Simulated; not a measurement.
CH6FOPSi: nudged elastic band

CH6FOPSi, SMILES CO[SiH](F)P, computed with RKS PBE0-D4/def2-SVP.

It belongs to a series of runs on one base structure; here: band between the two ends.

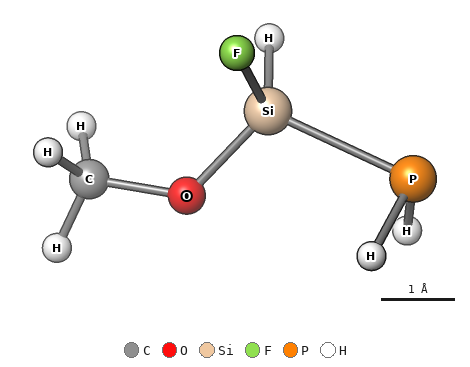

Fig. 1: The starting structure (ball-and-stick view, seen at a tilt). Bond lengths as drawn: C–H 1.10 to 1.11 Å, C–O 1.41 Å, F–Si 1.63 Å, H–P 1.43 Å, H–Si 1.49 Å, O–Si 1.65 Å and P–Si 2.24 Å.

## Key numbers

| quantity | value |
| --- | --- |
| outcome | converged |
| highest image above the start | 0.917 eV |
| highest image above the end | 0.936 eV |
| hardware | 2 threads of Intel Xeon (Granite Rapids), 16 GiB of memory available, shared host |
| wall time | 3.3 min (CPU time 6.3 min) |
| peak memory | 0.26 GiB |

Whether the highest image is a saddle point, and of what order, was not checked.

## Input file
```yaml
crystal:
  periodic: [false, false, false]
  atoms:
    - { symbol: C, position_ang: [-1.552988, 0.907034, -0.531044] }
    - { symbol: O, position_ang: [-0.655859, -0.094318, -0.119073] }
    - { symbol: Si, position_ang: [0.934017, 0.137037, 0.249043] }
    - { symbol: F, position_ang: [1.039141, 1.08858, 1.563815] }
    - { symbol: P, position_ang: [1.903308, -1.826965, 0.721246] }
    - { symbol: H, position_ang: [-2.478872, 0.426778, -0.880024] }
    - { symbol: H, position_ang: [-1.806578, 1.587148, 0.299678] }
    - { symbol: H, position_ang: [-1.145308, 1.51142, -1.362091] }
    - { symbol: H, position_ang: [1.623482, 0.866344, -0.853405] }
    - { symbol: H, position_ang: [1.449529, -2.387294, -0.51335] }
    - { symbol: H, position_ang: [0.755527, -2.272764, 1.445805] }
basis:
  gaussian: { orbitals: def2-SVP }
hamiltonian:
  xc: pbe0
  dispersion: d4
neb:
  order_check: false
  images: 6
  f_tol: 0.05
  max_iterations: 60
  climbing: false
  final_atoms:
    - { symbol: C, position_ang: [-1.64453617, 1.05374985, -0.5047005] }
    - { symbol: O, position_ang: [-0.84267347, -0.07550099, -0.26847866] }
    - { symbol: Si, position_ang: [0.78132266, -0.06412111, 0.00097344] }
    - { symbol: F, position_ang: [1.08759195, 0.74332945, 1.38087823] }
    - { symbol: P, position_ang: [1.39363512, -2.21424245, 0.11745241] }
    - { symbol: H, position_ang: [-2.63451462, 0.71654813, -0.84535957] }
    - { symbol: H, position_ang: [-1.77818284, 1.65212269, 0.41258252] }
    - { symbol: H, position_ang: [-1.2168188, 1.70772232, -1.28642061] }
    - { symbol: H, position_ang: [1.5039094, 0.68469572, -1.0670082] }
    - { symbol: H, position_ang: [2.65792002, -1.87895596, 0.69495383] }
    - { symbol: H, position_ang: [0.75774574, -2.38234765, 1.3857271] }
  initial_path:
    images:
      - { positions_ang: [[-1.552988, 0.907034, -0.531044], [-0.655859, -0.094318, -0.119073], [0.934017, 0.137037, 0.249043], [1.039141, 1.08858, 1.563815], [1.903308, -1.826965, 0.721246], [-2.478872, 0.426778, -0.880024], [-1.806578, 1.587148, 0.299678], [-1.145308, 1.51142, -1.362091], [1.623482, 0.866344, -0.853405], [1.449529, -2.387294, -0.51335], [0.755527, -2.272764, 1.445805]] }
      - { positions_ang: [[-1.55100599, 0.92229672, -0.52967705], [-0.69677394, -0.11358986, -0.20798364], [0.87508737, 0.1006094, 0.21121502], [0.97098872, 1.03890223, 1.53039434], [1.79225891, -1.87958415, 0.69038024], [-2.50375137, 0.51535279, -0.89616744], [-1.78315343, 1.55461165, 0.34186273], [-1.13376266, 1.57873062, -1.32601409], [1.61868822, 0.80860783, -0.85555187], [1.59838856, -2.3849532, -0.54696953], [0.87843461, -2.19798403, 1.60911129]] }
      - { positions_ang: [[-1.54902398, 0.93755944, -0.5283101], [-0.73768888, -0.13286171, -0.29689428], [0.81615773, 0.06418179, 0.17338705], [0.90283644, 0.98922445, 1.49697367], [1.68120982, -1.93220329, 0.65951448], [-2.52863074, 0.60392757, -0.91231088], [-1.75972887, 1.52207531, 0.38404747], [-1.12221733, 1.64604123, -1.28993717], [1.61389445, 0.75087165, -0.85769875], [1.74724812, -2.38261239, -0.58058906], [1.00134222, -2.12320405, 1.77241758]] }
      - { positions_ang: [[-1.54704197, 0.95282216, -0.52694315], [-0.77860382, -0.15213357, -0.38580492], [0.7572281, 0.02775419, 0.13555907], [0.83468416, 0.93954668, 1.46355301], [1.57016074, -1.98482244, 0.62864872], [-2.5535101, 0.69250236, -0.92845432], [-1.7363043, 1.48953896, 0.4262322], [-1.11067199, 1.71335185, -1.25386026], [1.60910067, 0.69313548, -0.85984562], [1.89610769, -2.38027159, -0.61420859], [1.12424983, -2.04842408, 1.93572387]] }
      - { positions_ang: [[-1.56012028, 0.97378157, -0.52317979], [-0.8052916, -0.14944543, -0.40714859], [0.73541462, -0.00098268, 0.10012056], [0.84160573, 0.89022517, 1.43741919], [1.49735033, -2.04014779, 0.54239249], [-2.57574476, 0.73389809, -0.92350226], [-1.73224785, 1.49882106, 0.44236142], [-1.12088782, 1.74139504, -1.24305021], [1.59201887, 0.66718572, -0.89036036], [2.06873498, -2.30765187, -0.44159376], [1.12456679, -2.06407889, 1.92714131]] }
      - { positions_ang: [[-1.58825891, 1.00043766, -0.51702003], [-0.81775223, -0.12479728, -0.36092528], [0.7507173, -0.02202883, 0.06707152], [0.92360114, 0.84125993, 1.4185722], [1.46277859, -2.09817934, 0.4007458], [-2.59533472, 0.72811477, -0.8974547], [-1.74755951, 1.5499216, 0.43243512], [-1.15286481, 1.7301708, -1.25750701], [1.56264905, 0.67302239, -0.94924297], [2.26512999, -2.16475323, -0.06274456], [1.00229311, -2.17016847, 1.74666991]] }
      - { positions_ang: [[-1.61639754, 1.02709376, -0.51086026], [-0.83021285, -0.10014913, -0.31470197], [0.76601998, -0.04307497, 0.03402248], [1.00559655, 0.79229469, 1.39972522], [1.42820686, -2.15621089, 0.2590991], [-2.61492467, 0.72233145, -0.87140713], [-1.76287117, 1.60102214, 0.42250882], [-1.1848418, 1.71894656, -1.27196381], [1.53327922, 0.67885906, -1.00812559], [2.46152501, -2.0218546, 0.31610464], [0.88001942, -2.27625806, 1.56619851]] }
      - { positions_ang: [[-1.64453617, 1.05374985, -0.5047005], [-0.84267347, -0.07550099, -0.26847866], [0.78132266, -0.06412111, 0.00097344], [1.08759195, 0.74332945, 1.38087823], [1.39363512, -2.21424245, 0.11745241], [-2.63451462, 0.71654813, -0.84535957], [-1.77818284, 1.65212269, 0.41258252], [-1.2168188, 1.70772232, -1.28642061], [1.5039094, 0.68469572, -1.0670082], [2.65792002, -1.87895596, 0.69495383], [0.75774574, -2.38234765, 1.3857271]] }
```

Run as:
```bash
dft run input.yaml --threads 2 --pin off --max-ram 3072MiB --backend cpu --events-out ev --progress --plain --runs-dir out
```

## The program's output
```
Engine: dft, x86_64-unknown-linux-gnu
Functional definition: PBE0
  parameter a = 0.25
  parameter kappa = 0.804
  parameter beta = 0.06672455060314922
  exchange = (1 - a)*pbe_x(kappa = kappa, mu = beta*pi^2/3) + a*exact_x
  correlation = pbe_c(beta = beta)
1115 factors; integrals over basis functions are off by at most 3.5e-4 eV
mean field evaluation 1: about -23040.2738 eV, gradient 4.8e1 eV
mean field evaluation 2: about -23035.5463 eV, gradient 7.1e1 eV
mean field evaluation 4: about -23044.6497 eV, gradient 2.8e0 eV
mean field evaluation 8: about -23044.6777 eV, gradient 3.3e-2 eV
mean field -23044.67770881 eV, -846.8762855553 hartree, gradient 5.5e-5 eV, S^2 0.000000; 0 other end points of the search recorded, 0 dependent functions left out
the calculation of the forces begins
reference -23044.67773602 eV, -846.8762865552 hartree; 29, 29 occupied and 79, 79 virtual orbitals, 1115 factors
1115 factors; integrals over basis functions are off by at most 3.5e-4 eV
mean field evaluation 16: about -23035.6921 eV, gradient 7.1e1 eV
mean field -23044.69743418 eV, -846.8770104490 hartree, gradient 2.2e-5 eV, S^2 0.000000; 0 other end points of the search recorded, 0 dependent functions left out
[... from here on the field's lines of each further geometry are left out, up to the last ...]
NEB iter   1: max|band force component| = 3.658e1 eV/Å  barrier→ = 7.4821 eV  barrier← = 7.5015 eV  Δτ_max = 0.2000 Å  (202 SCF iters)
NEB iter   2: max|band force component| = 1.116e1 eV/Å  barrier→ = 1.8690 eV  barrier← = 1.8883 eV  Δτ_max = 0.2000 Å  (172 SCF iters)
NEB iter   3: max|band force component| = 6.333e0 eV/Å  barrier→ = 0.9192 eV  barrier← = 0.9385 eV  Δτ_max = 0.1980 Å  (166 SCF iters)
NEB iter   4: max|band force component| = 1.526e0 eV/Å  barrier→ = 0.9283 eV  barrier← = 0.9476 eV  Δτ_max = 0.1971 Å  (168 SCF iters)
NEB iter   5: max|band force component| = 5.895e-1 eV/Å  barrier→ = 0.9804 eV  barrier← = 0.9998 eV  Δτ_max = 0.0501 Å  (167 SCF iters)
NEB iter   6: max|band force component| = 2.979e-1 eV/Å  barrier→ = 0.9518 eV  barrier← = 0.9712 eV  Δτ_max = 0.1161 Å  (170 SCF iters)
NEB iter   7: max|band force component| = 1.923e-1 eV/Å  barrier→ = 0.9112 eV  barrier← = 0.9305 eV  Δτ_max = 0.2000 Å  (171 SCF iters)
NEB iter   8: max|band force component| = 4.086e-1 eV/Å  barrier→ = 0.8048 eV  barrier← = 0.8242 eV  Δτ_max = 0.1003 Å  (169 SCF iters)
NEB iter   9: max|band force component| = 2.593e-1 eV/Å  barrier→ = 0.7691 eV  barrier← = 0.7884 eV  Δτ_max = 0.1006 Å  (168 SCF iters)
NEB iter  10: max|band force component| = 1.303e-1 eV/Å  barrier→ = 0.7529 eV  barrier← = 0.7722 eV  Δτ_max = 0.1996 Å  (169 SCF iters)
NEB iter  11: max|band force component| = 1.597e-1 eV/Å  barrier→ = 0.8588 eV  barrier← = 0.8781 eV  Δτ_max = 0.1006 Å  (168 SCF iters)
NEB iter  12: max|band force component| = 1.978e-1 eV/Å  barrier→ = 0.9485 eV  barrier← = 0.9678 eV  Δτ_max = 0.0500 Å  (168 SCF iters)
NEB iter  13: max|band force component| = 1.830e-1 eV/Å  barrier→ = 0.9580 eV  barrier← = 0.9774 eV  Δτ_max = 0.0502 Å  (170 SCF iters)
NEB iter  14: max|band force component| = 1.726e-1 eV/Å  barrier→ = 0.9773 eV  barrier← = 0.9966 eV  Δτ_max = 0.0501 Å  (166 SCF iters)
NEB iter  15: max|band force component| = 2.083e-1 eV/Å  barrier→ = 0.9812 eV  barrier← = 1.0006 eV  Δτ_max = 0.0498 Å  (168 SCF iters)
NEB iter  16: max|band force component| = 1.809e-1 eV/Å  barrier→ = 0.9653 eV  barrier← = 0.9846 eV  Δτ_max = 0.0495 Å  (162 SCF iters)
NEB iter  17: max|band force component| = 1.344e-1 eV/Å  barrier→ = 0.9370 eV  barrier← = 0.9563 eV  Δτ_max = 0.0491 Å  (163 SCF iters)
NEB iter  18: max|band force component| = 1.498e-1 eV/Å  barrier→ = 0.9167 eV  barrier← = 0.9360 eV  Δτ_max = 0.0194 Å  (163 SCF iters)
NEB iter  19: max|band force component| = 1.238e-1 eV/Å  barrier→ = 0.9193 eV  barrier← = 0.9386 eV  Δτ_max = 0.0247 Å  (155 SCF iters)
NEB iter  20: max|band force component| = 6.329e-2 eV/Å  barrier→ = 0.9149 eV  barrier← = 0.9342 eV  Δτ_max = 0.0247 Å  (166 SCF iters)
NEB iter  21: max|band force component| = 5.864e-2 eV/Å  barrier→ = 0.9145 eV  barrier← = 0.9338 eV  Δτ_max = 0.0247 Å  (165 SCF iters)
NEB iter  22: max|band force component| = 5.575e-2 eV/Å  barrier→ = 0.9075 eV  barrier← = 0.9268 eV  Δτ_max = 0.0247 Å  (170 SCF iters)
the calculation of the forces begins
reference -23044.67565616 eV, -846.8762101217 hartree; 29, 29 occupied and 79, 79 virtual orbitals, 1115 factors
1115 factors; integrals over basis functions are off by at most 4.5e-4 eV
mean field evaluation 1120: about -23043.7464 eV, gradient 7.6e-1 eV
mean field -23043.76470421 eV, -846.8427332551 hartree, gradient 7.2e-6 eV, S^2 0.000000; 1 other end points of the search recorded, 0 dependent functions left out
the calculation of the forces begins
reference -23043.76473242 eV, -846.8427342917 hartree; 29, 29 occupied and 79, 79 virtual orbitals, 1115 factors
NEB iter  23: max|band force component| = 2.282e-2 eV/Å  barrier→ = 0.9171 eV  barrier← = 0.9364 eV  Δτ_max = 0.0000 Å  (310 SCF iters)
```

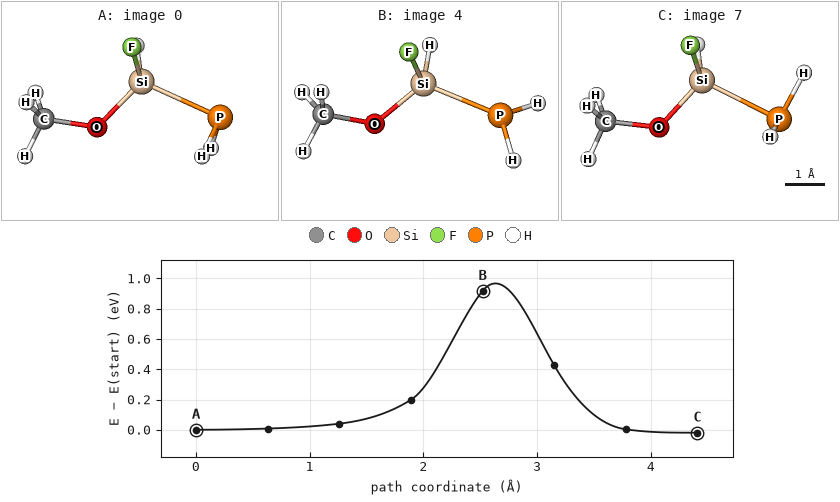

Fig. 2: Images of the last band (counted from 0; ball-and-stick, seen at a tilt) above the energy along the path; the line is a cubic interpolation that uses the forces. The highest image is number 4, 0.917 eV above the start and 0.936 eV above the end; the end lies 0.019 eV below the start. The path is 4.41 Å long. The band converged in 23 iterations.

```
Total energy: -23043.96251168 eV, -846.8500025456 hartree
Atom 0 at    -1.691149     1.114381    -0.516509 Å, force     0.022484    -0.049317    -0.013073 eV/Å
Atom 1 at    -0.806245     0.014267    -0.558476 Å, force     0.013648    -0.037977     0.034426 eV/Å
Atom 2 at     0.741897     0.021795     0.004625 Å, force     0.012048    -0.006715    -0.000146 eV/Å
Atom 3 at     0.713397     1.081115     1.240816 Å, force    -0.038401     0.063501    -0.034276 eV/Å
Atom 4 at     1.582442    -1.833802     0.765649 Å, force     0.424534     0.353006     0.658971 eV/Å
Atom 5 at    -2.724266     0.737596    -0.540845 Å, force     0.011972    -0.030722    -0.004376 eV/Å
Atom 6 at    -1.557621     1.714452     0.398393 Å, force     0.012556    -0.029674    -0.002288 eV/Å
Atom 7 at    -1.547626     1.776354    -1.388702 Å, force     0.024187    -0.042794    -0.004893 eV/Å
Atom 8 at     1.753055     0.502904    -0.971791 Å, force    -0.014679    -0.002478    -0.016060 eV/Å
Atom 9 at     2.696199    -2.362107     0.095210 Å, force    -0.263319    -0.131806    -0.302275 eV/Å
Atom 10 at     0.905315    -2.823954     1.492231 Å, force    -0.205029    -0.085025    -0.316009 eV/Å
Dipole moment:    -0.121495    -0.087753    -0.200452 e Å
this run last wrote the band of iteration 23 to [file]
```

## The last band as extended XYZ (Å, eV, eV/Å)
```
11
Properties=species:S:1:pos:R:3:forces:R:3 image=0 energy=-23044.87960
C    -1.5530    0.9070   -0.5310    0.0117  -0.0060  -0.0008
O    -0.6559   -0.0943   -0.1191   -0.0093   0.0091   0.0011
Si    0.9340    0.1370    0.2490   -0.0013   0.0094  -0.0011
F     1.0391    1.0886    1.5638   -0.0019  -0.0065  -0.0063
P     1.9033   -1.8270    0.7212    0.0069  -0.0044   0.0008
H    -2.4789    0.4268   -0.8800   -0.0003  -0.0013  -0.0001
H    -1.8066    1.5871    0.2997   -0.0014   0.0015  -0.0002
H    -1.1453    1.5114   -1.3621    0.0001  -0.0048   0.0058
H     1.6235    0.8663   -0.8534    0.0000  -0.0014   0.0020
H     1.4495   -2.3873   -0.5133   -0.0014   0.0018   0.0019
H     0.7555   -2.2728    1.4458   -0.0033   0.0025  -0.0030
11
Properties=species:S:1:pos:R:3:forces:R:3 image=1 energy=-23044.87170
C    -1.5652    0.9165   -0.5053    0.0102   0.0028  -0.0053
O    -0.6515   -0.1023   -0.1801   -0.0070  -0.0062   0.0029
Si    0.9277    0.1271    0.2343   -0.0160   0.0034   0.0234
F     0.9685    1.1721    1.4805    0.0062   0.0020   0.0013
P     1.8290   -1.8201    0.8842    0.0182  -0.0072  -0.0233
H    -2.5526    0.4612   -0.6701    0.0000  -0.0024  -0.0048
H    -1.6547    1.6561    0.3084   -0.0040  -0.0010  -0.0044
H    -1.2730    1.4484   -1.4286    0.0014  -0.0017  -0.0010
H     1.6987    0.7672   -0.8692    0.0005   0.0007   0.0059
H     1.7873   -2.3211   -0.4543   -0.0100  -0.0065  -0.0010
H     0.5511   -2.3622    1.2207    0.0006   0.0161   0.0063
11
Properties=species:S:1:pos:R:3:forces:R:3 image=2 energy=-23044.83948
C    -1.5951    0.9645   -0.4810    0.0062  -0.0153   0.0019
O    -0.6956   -0.1055   -0.2944    0.0140  -0.0098   0.0339
Si    0.8798    0.0843    0.1600    0.0146   0.0072   0.0086
F     0.8912    1.2322    1.3140    0.0219   0.0192   0.0153
P     1.7555   -1.7907    1.0403   -0.0017  -0.0064   0.0028
H    -2.6137    0.5583   -0.5639    0.0115  -0.0251  -0.0055
H    -1.5676    1.6673    0.3685   -0.0080  -0.0039  -0.0083
H    -1.3740    1.5295   -1.4044    0.0179  -0.0327  -0.0043
H     1.7259    0.6040   -0.9511   -0.0023   0.0170   0.0058
H     2.1431   -2.3042   -0.2347   -0.0434   0.0099  -0.0303
H     0.5158   -2.4966    1.0674   -0.0308   0.0399  -0.0200
11
Properties=species:S:1:pos:R:3:forces:R:3 image=3 energy=-23044.68195
C    -1.6478    1.0579   -0.4986    0.0345  -0.0746   0.0000
O    -0.7698   -0.0529   -0.4818    0.0359  -0.0417   0.0735
Si    0.7903    0.0220    0.0573    0.0271  -0.0128   0.0501
F     0.7706    1.1524    1.2300    0.0441   0.0570   0.0046
P     1.7616   -1.7519    1.0621    0.1846   0.0829   0.2521
H    -2.6848    0.6922   -0.5266    0.0302  -0.0597  -0.0061
H    -1.5238    1.6879    0.3974    0.0079  -0.0327  -0.0037
H    -1.4863    1.6928   -1.3884    0.0509  -0.0796  -0.0071
H     1.7280    0.5031   -0.9959   -0.0186   0.0182  -0.0077
H     2.4009   -2.3474   -0.0643   -0.2413   0.0376  -0.1281
H     0.7266   -2.7133    1.2295   -0.1553   0.1054  -0.2276
11
Properties=species:S:1:pos:R:3:forces:R:3 image=4 energy=-23043.96248
C    -1.6911    1.1144   -0.5165    0.0225  -0.0493  -0.0131
O    -0.8062    0.0143   -0.5585    0.0136  -0.0380   0.0344
Si    0.7419    0.0218    0.0046    0.0120  -0.0067  -0.0001
F     0.7134    1.0811    1.2408   -0.0384   0.0635  -0.0343
P     1.5824   -1.8338    0.7656    0.4245   0.3530   0.6590
H    -2.7243    0.7376   -0.5408    0.0120  -0.0307  -0.0044
H    -1.5576    1.7145    0.3984    0.0126  -0.0297  -0.0023
H    -1.5476    1.7764   -1.3887    0.0242  -0.0428  -0.0049
H     1.7531    0.5029   -0.9718   -0.0147  -0.0025  -0.0161
H     2.6962   -2.3621    0.0952   -0.2633  -0.1318  -0.3023
H     0.9053   -2.8240    1.4922   -0.2050  -0.0850  -0.3160
11
Properties=species:S:1:pos:R:3:forces:R:3 image=5 energy=-23044.45313
C    -1.6742    1.0974   -0.5279    0.0412  -0.0381   0.0093
O    -0.7763    0.0101   -0.5362    0.0453  -0.0110   0.1108
Si    0.7653    0.0282    0.0537    0.0721  -0.0030   0.0724
F     0.7281    1.0632    1.3080    0.1132  -0.0062   0.1115
P     1.3413   -2.0885    0.3591   -0.6167  -0.6666  -1.0509
H    -2.7031    0.7106   -0.5850    0.0386  -0.0392  -0.0007
H    -1.5788    1.6984    0.3912   -0.0034  -0.0003   0.0036
H    -1.5138    1.7635   -1.3947    0.0470  -0.0547   0.0002
H     1.7617    0.5447   -0.9245   -0.0200   0.0452   0.0130
H     2.7474   -2.2037    0.2917    0.0946   0.3640   0.4425
H     0.9678   -2.6809    1.5853    0.1881   0.4097   0.2884
11
Properties=species:S:1:pos:R:3:forces:R:3 image=6 energy=-23044.87668
C    -1.6520    1.0775   -0.5331    0.0098  -0.0031   0.0005
O    -0.8001   -0.0389   -0.4779   -0.0223  -0.0103   0.0187
Si    0.7702   -0.0610    0.0147    0.0052  -0.0288  -0.0078
F     0.8552    0.7754    1.4097    0.0399  -0.0596   0.0211
P     1.3107   -2.2335    0.1713   -0.0074  -0.0335  -0.0480
H    -2.6872    0.7219   -0.6418   -0.0006   0.0035  -0.0053
H    -1.5893    1.6867    0.3844    0.0001   0.0004   0.0008
H    -1.4192    1.7239   -1.3979    0.0192  -0.0106  -0.0009
H     1.6869    0.6397   -0.9290   -0.0212   0.0153  -0.0091
H     2.6784   -1.9659    0.4856   -0.0108   0.0476   0.0401
H     0.9119   -2.3828    1.5345   -0.0118   0.0792  -0.0102
11
Properties=species:S:1:pos:R:3:forces:R:3 image=7 energy=-23044.89893
C    -1.6445    1.0537   -0.5047    0.0007   0.0012   0.0017
O    -0.8427   -0.0755   -0.2685    0.0017   0.0013   0.0014
Si    0.7813   -0.0641    0.0010    0.0043   0.0059  -0.0088
F     1.0876    0.7433    1.3809   -0.0017  -0.0022  -0.0014
P     1.3936   -2.2142    0.1175   -0.0013   0.0004   0.0008
H    -2.6345    0.7165   -0.8454    0.0014   0.0008   0.0010
H    -1.7782    1.6521    0.4126   -0.0008  -0.0009  -0.0027
H    -1.2168    1.7077   -1.2864   -0.0015  -0.0014   0.0008
H     1.5039    0.6847   -1.0670   -0.0037  -0.0035   0.0058
H     2.6579   -1.8790    0.6950    0.0004  -0.0002   0.0012
H     0.7577   -2.3823    1.3857    0.0006  -0.0014   0.0001
```
